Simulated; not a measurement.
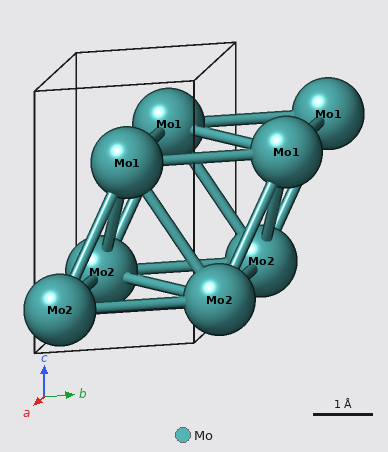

Starting structure of solid Mo (built on the hcp type) (coarse preliminary run). Style: ball-and-stick. Shown: the cell of the calculation, repeated 2 × 2 × 1 with one cell outlined, slightly off an axis.

The calculation used DFT PBE, scalar-relativistic, plane waves, PAW.

Input
```yaml
crystal:
  lattice:
    - [2.8061338809, 0.0, 0.0]
    - [-1.4030669405, 2.4301832273, 0.0]
    - [0.0, 0.0, 4.5833520055]
  atoms:
    - { symbol: Mo, position: [0.3333333333, 0.6666666667, 0.75] }
    - { symbol: Mo, position: [0.6666666667, 0.3333333333, 0.25] }
basis:
  ecutwfc: 420
  ecutrho_ratio: 4
kpoints:
  mp_grid: { grid: [8, 8, 4] }
hamiltonian:
  xc: pbe
scf:
  occupations: { method: gaussian, width: 0.05 }
output:
  forces: true
  stress: true
  eigenvalues: true
relax:
  f_tol: 0.03
  max_steps: 60
  cell: { stress_tol: 0.6 }
```

> Predict the outcome.

The energy falls by 53.8 meV per atom in 5 accepted moves (9 points after the start). All forces vanish by symmetry, so only the cell relaxes. The pressure goes from 6.04 to −0.08 GPa. The line search rejected the trial steps at points 1, 5, 6 of the run. The SCF was repeated once at an unchanged geometry on a basis and grid sized afresh for the cell, which shifted the energy by 0.2 meV per atom at most. The atoms keep their places relative to the cell (all moves are under 0.005 Å). Cell: a = b 2.806 → 2.750 Å (−2.0 %), c 4.583 → 4.923 Å (+7.4 %). Volume +3.1 %. Some distances before and after: Mo1–Mo2 2.807 → 2.929 Å, Mo1–Mo1 2.806 → 2.750 Å. The space group stays P6_3/mmc (No. 194). The run took about 9 core-seconds on a shared host.

The structure at the end:

```xyz
2
Lattice="2.7497 0.0000 0.0000 -1.3748 2.3813 0.0000 0.0000 0.0000 4.9235" Properties=species:S:1:pos:R:3 pbc="T T T"
Mo    0.0000    1.5875    3.6926
Mo    1.3748    0.7938    1.2309
```

After the run, drawn alike:

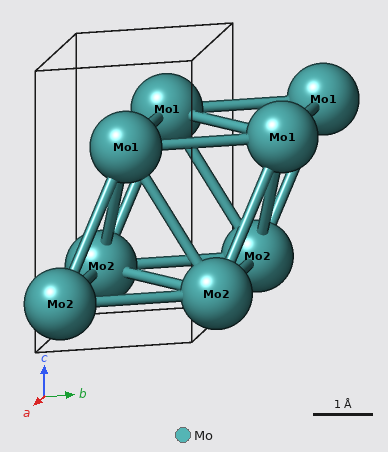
